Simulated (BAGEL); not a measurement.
**One shape, several levels: C2H4O2 (acetic acid)**

We compute a comparison of 6 runs (HF/STO-3G, HF/3-21G, HF/pcseg-1, B3LYP/6-31G*, RI-MP2/def2-SVP, CIS/jul-cc-pV(D+d)Z) of C2H4O2 (acetic acid). 

The results are computed with BAGEL 1.2.2.

1 further run of the same task is left out (set aside as unsound or not needed).

## (1) Starting point

C2H4O2 has 8 atoms, charge 0, and is taken as a singlet. SMILES: `CC(=O)O`. The shape is that of a PBE0-D4/def2-TZVP optimisation. This is one conformer, not always the lowest.

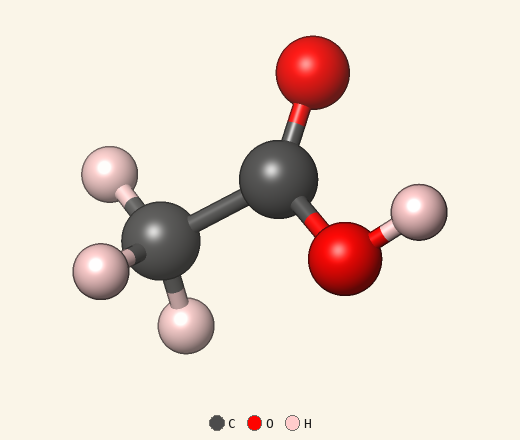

The structure, seen from a chosen angle (carbon dark grey, oxygen red, hydrogen pink).

## (2) A single-point energy at HF/STO-3G (run 1)

The input, job.json:

```json
{ "bagel": [

{
  "title": "molecule",
  "basis": "sto-3g",
  "df_basis": "qzvpp-jkfit",
  "geometry": [
    { "atom": "C", "xyz": [ -0.02740103,  1.75763427, -0.45126660 ] },
    { "atom": "C", "xyz": [  0.55274489, -0.89648607,  0.32578878 ] },
    { "atom": "O", "xyz": [  2.59516089, -1.70245427,  0.89270662 ] },
    { "atom": "O", "xyz": [ -1.53521350, -2.35063033,  0.32465495 ] },
    { "atom": "H", "xyz": [ -0.85680182,  1.76594906, -2.34004786 ] },
    { "atom": "H", "xyz": [ -1.42069610,  2.57191726,  0.83355819 ] },
    { "atom": "H", "xyz": [  1.69508433,  2.87502933, -0.42896783 ] },
    { "atom": "H", "xyz": [ -1.00287765, -4.02114822,  0.84319580 ] }
  ]
},
{ "title": "hf", "charge": 0, "df": false },
{ "title": "print", "file": "orbitals.molden", "orbitals": true }

]}
```

Launch:

```console
$ BAGEL_NUM_THREADS=1 BAGEL job.json > job.out
```

Output:

```text
* using 1 threads per process

  ===============================================================
  ===============================================================

  *** Geometry ***

  { "atom" : "C", "xyz" : [     -0.027401,      1.757634,     -0.451267 ] },
  { "atom" : "C", "xyz" : [      0.552745,     -0.896486,      0.325789 ] },
  { "atom" : "O", "xyz" : [      2.595161,     -1.702454,      0.892707 ] },
  { "atom" : "O", "xyz" : [     -1.535214,     -2.350630,      0.324655 ] },
  { "atom" : "H", "xyz" : [     -0.856802,      1.765949,     -2.340048 ] },
  { "atom" : "H", "xyz" : [     -1.420696,      2.571917,      0.833558 ] },
  { "atom" : "H", "xyz" : [      1.695084,      2.875029,     -0.428968 ] },
  { "atom" : "H", "xyz" : [     -1.002878,     -4.021148,      0.843196 ] },

  Number of auxiliary basis functions:      376

  Since a DF basis is specified, we compute 2- and 3-index integrals:
    o Being stored without compression. Storage requirement is 0.002 GB

  Number of basis functions:       24
  Number of electrons      :       32

    * METHOD: MOLECULE                             0.08

  *** RHF ***

  === Nuclear Repulsion ===
   121.6952566120

      * DIIS with orbital gradients will be used.

  === RHF iteration (sto-3g) ===
      0       -224.34225881          0.04061393           0.03
      1       -224.76479314          0.01141816           0.03
      2       -224.79788665          0.00601352           0.03
      3       -224.80466205          0.00132797           0.03
      4       -224.80531140          0.00048767           0.03
      5       -224.80541892          0.00014586           0.03
      6       -224.80542901          0.00003349           0.03
      7       -224.80542962          0.00000864           0.03
      8       -224.80542965          0.00000267           0.03
      9       -224.80542965          0.00000105           0.03
     10       -224.80542965          0.00000024           0.02
     11       -224.80542965          0.00000008           0.02
     12       -224.80542965          0.00000003           0.02
     13       -224.80542965          0.00000001           0.02
     14       -224.80542965          0.00000000           0.02
    * SCF iteration converged.

    * Permanent dipole moment:
           (    0.321138,    -0.076620,     0.076462) a.u.

    * METHOD: HF                                   0.44

    * METHOD: PRINT                                0.00

  ===============================================================
```

Wall time 0.64 s (1 thread of Arm Neoverse V2, shared host); peak memory 0.25 GiB.

## (3) The energy at HF/3-21G (run 2)

The input, calc.json:

```json
{ "bagel": [

{
  "title": "molecule",
  "basis": "3-21g",
  "df_basis": "qzvpp-jkfit",
  "angstrom": true,
  "geometry": [
    { "atom": "C", "xyz": [   -0.014500,    0.930100,   -0.238800 ] },
    { "atom": "C", "xyz": [    0.292500,   -0.474400,    0.172400 ] },
    { "atom": "O", "xyz": [    1.373300,   -0.900900,    0.472400 ] },
    { "atom": "O", "xyz": [   -0.812400,   -1.243900,    0.171800 ] },
    { "atom": "H", "xyz": [   -0.453400,    0.934500,   -1.238300 ] },
    { "atom": "H", "xyz": [   -0.751800,    1.361000,    0.441100 ] },
    { "atom": "H", "xyz": [    0.897000,    1.521400,   -0.227000 ] },
    { "atom": "H", "xyz": [   -0.530700,   -2.127900,    0.446200 ] }
  ]
},
{ "title": "hf", "df": false },
{ "title": "print", "file": "orbitals.molden", "orbitals": true }

]}
```

Launch:

```console
$ BAGEL_NUM_THREADS=1 BAGEL calc.json > calc.out
```

Output:

```text
* using 1 threads per process

  ===============================================================
  ===============================================================

  *** Geometry ***

  { "atom" : "C", "xyz" : [     -0.027401,      1.757634,     -0.451267 ] },
  { "atom" : "C", "xyz" : [      0.552745,     -0.896486,      0.325789 ] },
  { "atom" : "O", "xyz" : [      2.595161,     -1.702454,      0.892707 ] },
  { "atom" : "O", "xyz" : [     -1.535214,     -2.350630,      0.324655 ] },
  { "atom" : "H", "xyz" : [     -0.856802,      1.765949,     -2.340048 ] },
  { "atom" : "H", "xyz" : [     -1.420696,      2.571917,      0.833558 ] },
  { "atom" : "H", "xyz" : [      1.695084,      2.875029,     -0.428968 ] },
  { "atom" : "H", "xyz" : [     -1.002878,     -4.021148,      0.843196 ] },

  Number of auxiliary basis functions:      376

  Since a DF basis is specified, we compute 2- and 3-index integrals:
    o Being stored without compression. Storage requirement is 0.006 GB

  Number of basis functions:       44
  Number of electrons      :       32

    * METHOD: MOLECULE                             0.08

  *** RHF ***

  === Nuclear Repulsion ===
   121.6952566223

      * DIIS with orbital gradients will be used.

  === RHF iteration (3-21g) ===
      0       -217.54145141          0.05826835           0.03
      1       -225.45544196          0.08086168           0.03
      2       -226.34584376          0.03221123           0.03
      3       -226.51361167          0.00918982           0.03
      4       -226.53056411          0.00230608           0.03
      5       -226.53244279          0.00095226           0.03
      6       -226.53274574          0.00043583           0.03
      7       -226.53282196          0.00012241           0.03
      8       -226.53283024          0.00003953           0.03
      9       -226.53283081          0.00001788           0.03
     10       -226.53283090          0.00000304           0.03
     11       -226.53283090          0.00000132           0.03
     12       -226.53283090          0.00000068           0.03
     13       -226.53283090          0.00000030           0.03
     14       -226.53283090          0.00000014           0.03
     15       -226.53283090          0.00000004           0.03
     16       -226.53283090          0.00000002           0.02
     17       -226.53283090          0.00000001           0.02
    * SCF iteration converged.

    * Permanent dipole moment:
           (    0.557917,    -0.215288,     0.153708) a.u.

    * METHOD: HF                                   0.55

    * METHOD: PRINT                                0.00

  ===============================================================
```

It took 0.76 s on 1 thread of Arm Neoverse V2, shared host; peak memory 0.25 GiB.

Run 3 isn't shown in full; the table further down has it.

## (4) Energy and gradient at B3LYP/6-31G(d) (density fitting with qzvpp-jkfit, spherical functions) (run 4)

The input, dft.json:

```json
{ "bagel" : [

{
  "title" : "molecule",
  "basis" : "6-31gs.json",
  "df_basis" : "qzvpp-jkfit",
  "angstrom" : false,
  "geometry" : [
    { "atom" : "C", "xyz" : [ -0.02740103,  1.75763427, -0.45126660 ] },
    { "atom" : "C", "xyz" : [  0.55274489, -0.89648607,  0.32578878 ] },
    { "atom" : "O", "xyz" : [  2.59516089, -1.70245427,  0.89270662 ] },
    { "atom" : "O", "xyz" : [ -1.53521350, -2.35063033,  0.32465495 ] },
    { "atom" : "H", "xyz" : [ -0.85680182,  1.76594906, -2.34004786 ] },
    { "atom" : "H", "xyz" : [ -1.42069610,  2.57191726,  0.83355819 ] },
    { "atom" : "H", "xyz" : [  1.69508433,  2.87502933, -0.42896783 ] },
    { "atom" : "H", "xyz" : [ -1.00287765, -4.02114822,  0.84319580 ] }
  ]
},
{
  "title" : "force",
  "method" : [
    {
      "title" : "ks",
      "xc_func" : "b3lyp"
    }
  ]
}

]}
```

The basis set 6-31G* is read from a file made from the Basis Set Exchange's data (not shown).

Launch:

```console
$ BAGEL_NUM_THREADS=1 BAGEL dft.json > dft.out
```

Output:

```text
* using 1 threads per process

  ===============================================================
  ===============================================================

  *** Geometry ***

  { "atom" : "C", "xyz" : [     -0.027401,      1.757634,     -0.451267 ] },
  { "atom" : "C", "xyz" : [      0.552745,     -0.896486,      0.325789 ] },
  { "atom" : "O", "xyz" : [      2.595161,     -1.702454,      0.892707 ] },
  { "atom" : "O", "xyz" : [     -1.535214,     -2.350630,      0.324655 ] },
  { "atom" : "H", "xyz" : [     -0.856802,      1.765949,     -2.340048 ] },
  { "atom" : "H", "xyz" : [     -1.420696,      2.571917,      0.833558 ] },
  { "atom" : "H", "xyz" : [      1.695084,      2.875029,     -0.428968 ] },
  { "atom" : "H", "xyz" : [     -1.002878,     -4.021148,      0.843196 ] },

  Number of auxiliary basis functions:      376

  Since a DF basis is specified, we compute 2- and 3-index integrals:
    o Being stored without compression. Storage requirement is 0.012 GB

  Number of basis functions:       64
  Number of electrons      :       32

    * METHOD: MOLECULE                             0.10

  The gradients will be computed analytically.

  *** Kohn-Sham DFT ***

    * Removing 14909 points whose weight is below 1.00e-10
    * Grid points: 104339

  === Nuclear Repulsion ===
   121.6952566120

       - DIIS with orbital gradients will be used.

  === KS iteration (b3lyp / 6-31gs.json) ===
      0       -194.67043987          0.15836407           0.18
      1       -146.69851375          0.18341061           0.17
      2       -194.07606043          0.17920873           0.17
      3       -215.04043236          0.12311801           0.19
      4       -225.41370190          0.09980397           0.17
      5       -222.62102310          0.10682884           0.17
      6       -223.02846408          0.10434010           0.17
      7       -177.73907901          0.29817231           0.17
      8       -219.54993806          0.14094865           0.18
      9       -228.89679963          0.02457936           0.17
     10       -228.59323176          0.04361676           0.17
     11       -229.07221687          0.00381686           0.17
     12       -229.07610452          0.00195508           0.17
     13       -229.07706846          0.00046422           0.17
     14       -229.07711333          0.00022479           0.17
     15       -229.07712676          0.00003458           0.18
     16       -229.07712706          0.00000720           0.18
     17       -229.07712708          0.00000160           0.18
     18       -229.07712708          0.00000268           0.17
     19       -229.07712708          0.00000013           0.18
     20       -229.07712708          0.00000008           0.18
     21       -229.07712708          0.00000003           0.18
     22       -229.07712708          0.00000001           0.17
    * SCF iteration converged.

    * Permanent dipole moment:
           (    0.586618,    -0.147833,     0.141663) a.u.

  * Nuclear energy gradient

    o Atom   0
        x          0.0020325306
        y         -0.0040782974
        z          0.0014150837
    o Atom   1
        x          0.0062753786
        y         -0.0046566493
        z          0.0023030459
    o Atom   2
        x         -0.0186152467
        y          0.0071658859
        z         -0.0051306669
    o Atom   3
        x          0.0121576904
        y         -0.0012541605
        z          0.0024718510
    o Atom   4
        x          0.0009107786
        y         -0.0008565207
        z          0.0022415867
    o Atom   5
        x          0.0015358920
        y         -0.0017289597
        z         -0.0011741161
    o Atom   6
        x         -0.0017719409
        y         -0.0015512397
        z          0.0000810457
    o Atom   7
        x         -0.0025234939
        y          0.0069629125
        z         -0.0022166954
  * Gradient computed with                              2.28

    * METHOD: FORCE                                6.64

  ===============================================================
```

Wall time 6.9 s (1 thread of Arm Neoverse V2, shared host); peak memory 0.76 GiB.

Run 5 isn't shown in full; the table further down has it.

## (5) The vertical excitations at CIS/jul-cc-pV(D+d)Z (density fitting with cc-pvdz-jkfit) (run 6)

The input, calc.json:

```json
{ "bagel": [

{
  "title": "molecule",
  "basis": "jul-cc-pv_d+d_z.json",
  "df_basis": "cc-pvdz-jkfit",
  "geometry": [
    { "atom": "C", "xyz": [    -0.02740103,     1.75763427,    -0.45126660 ] },
    { "atom": "C", "xyz": [     0.55274489,    -0.89648607,     0.32578878 ] },
    { "atom": "O", "xyz": [     2.59516089,    -1.70245427,     0.89270662 ] },
    { "atom": "O", "xyz": [    -1.53521350,    -2.35063033,     0.32465495 ] },
    { "atom": "H", "xyz": [    -0.85680182,     1.76594906,    -2.34004786 ] },
    { "atom": "H", "xyz": [    -1.42069610,     2.57191726,     0.83355819 ] },
    { "atom": "H", "xyz": [     1.69508433,     2.87502933,    -0.42896783 ] },
    { "atom": "H", "xyz": [    -1.00287765,    -4.02114822,     0.84319580 ] }
  ]
},

{ "title": "hf" },

{ "title": "cis", "nstate": 5 }

]}
```

The basis set jul-cc-pV(D+d)Z is read from a file made from the Basis Set Exchange's data (not shown).

Launch:

```console
$ BAGEL_NUM_THREADS=1 BAGEL calc.json > calc.out
```

Output:

```text
* using 1 threads per process

  ===============================================================
  ===============================================================

  *** Geometry ***

  { "atom" : "C", "xyz" : [     -0.027401,      1.757634,     -0.451267 ] },
  { "atom" : "C", "xyz" : [      0.552745,     -0.896486,      0.325789 ] },
  { "atom" : "O", "xyz" : [      2.595161,     -1.702454,      0.892707 ] },
  { "atom" : "O", "xyz" : [     -1.535214,     -2.350630,      0.324655 ] },
  { "atom" : "H", "xyz" : [     -0.856802,      1.765949,     -2.340048 ] },
  { "atom" : "H", "xyz" : [     -1.420696,      2.571917,      0.833558 ] },
  { "atom" : "H", "xyz" : [      1.695084,      2.875029,     -0.428968 ] },
  { "atom" : "H", "xyz" : [     -1.002878,     -4.021148,      0.843196 ] },

  Number of auxiliary basis functions:      372

  Since a DF basis is specified, we compute 2- and 3-index integrals:
    o Being stored without compression. Storage requirement is 0.037 GB

  Number of basis functions:      112
  Number of electrons      :       32

    * METHOD: MOLECULE                             0.14

  *** RHF ***

  === Nuclear Repulsion ===
   121.6952566120

      * DIIS with orbital gradients will be used.

  === RHF iteration (jul-cc-pv_d+d_z.json) ===
      0       -227.58955171          0.02021305           0.04
      1       -227.75634016          0.01421453           0.04
      2       -227.84603666          0.00200591           0.04
      3       -227.84840675          0.00105299           0.04
      4       -227.84899581          0.00022675           0.04
      5       -227.84904969          0.00011731           0.04
[... 7 lines of this table left out ...]
     13       -227.84907010          0.00000001           0.04
     14       -227.84907010          0.00000000           0.04
    * SCF iteration converged.

    * Permanent dipole moment:
           (    0.693224,    -0.295897,     0.198152) a.u.

    * METHOD: HF                                   0.74

  === CIS iteration ===

        0     0     0.36220970     0.00161562      0.05
        0     1     0.39875239     0.00123034      0.00
        0     2     0.40313187     0.00108981      0.00
        0     3     0.41368422     0.00121893      0.00
        0     4     0.42473664     0.00112005      0.00

[... 81 lines of this table left out ...]
       14 *   3     0.36300171     0.00000038      0.00
       14     4     0.38674504     0.00000052      0.00

    * CIS converged

    * Permanent dipole moment: Transition 0 -> 0
           (   -0.010567,     0.015082,     0.059540) a.u.

    * Permanent dipole moment: Transition 0 -> 1
           (    0.080001,    -0.390935,     0.113490) a.u.

    * Permanent dipole moment: Transition 0 -> 2
           (    0.004296,    -0.006503,    -0.025590) a.u.

    * Permanent dipole moment: Transition 0 -> 3
           (    0.557064,    -0.042260,     0.109530) a.u.

    * Permanent dipole moment: Transition 0 -> 4
           (    0.482644,    -0.086563,     0.107634) a.u.

    * METHOD: CIS                                  0.70

  ===============================================================
```

Wall time 1.7 s (1 thread of Arm Neoverse V2, shared host); peak memory 0.25 GiB.

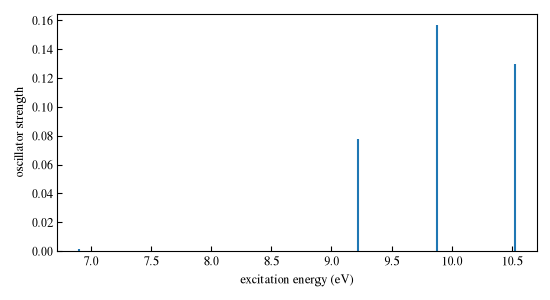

Vertical excitations as sticks.

The roots found:

```
excited state  energy (eV)  strength
            1        6.904    0.0013
            2        9.224    0.0778
            3        9.643    0.0003
            4        9.878    0.1569
            5       10.524    0.1300
```

## (6) All runs side by side

```
run                                                                           level  integral approximation      task  energy (Eh)  dipole moment (D)  wall time
  1                                                                       HF/STO-3G                    none    energy  -224.805430               0.86     0.64 s
  2                                                                        HF/3-21G                    none    energy  -226.532831               1.57     0.76 s
  3                                                                      HF/pcseg-1                    none    energy  -227.753720               1.97      4.5 s
  4            B3LYP/6-31G* (density fitting with qzvpp-jkfit, spherical functions)             qzvpp-jkfit  gradient  -229.077127               1.58      6.9 s
  5  RI-MP2/def2-SVP (density fitting with qzvpp-jkfit, cc-pv5z-ri for correlation)             qzvpp-jkfit  gradient  -228.276356               1.44      5.4 s
  6                        CIS/jul-cc-pV(D+d)Z (density fitting with cc-pvdz-jkfit)           cc-pvdz-jkfit   excited  -227.849070                  –      1.7 s
```

## (7) Outcome

| quantity | value |
| --- | --- |
| run 6: ground-state or mean-field energy | -227.84907 Eh |
| run 6: lowest excitation energy | 6.90 eV |

In words: Over runs 1, 2, 3, 4, 5 the dipole moment (its size) runs from 0.86 D (HF/STO-3G) to 1.97 D (HF/pcseg-1). Over runs 1, 2, 3 the HOMO–LUMO gap runs from 16.69 eV (HF/pcseg-1) to 17.96 eV (HF/STO-3G). In run 1 the basis is minimal, so the values are rough. All runs together took 20 s, the longest 6.9 s.
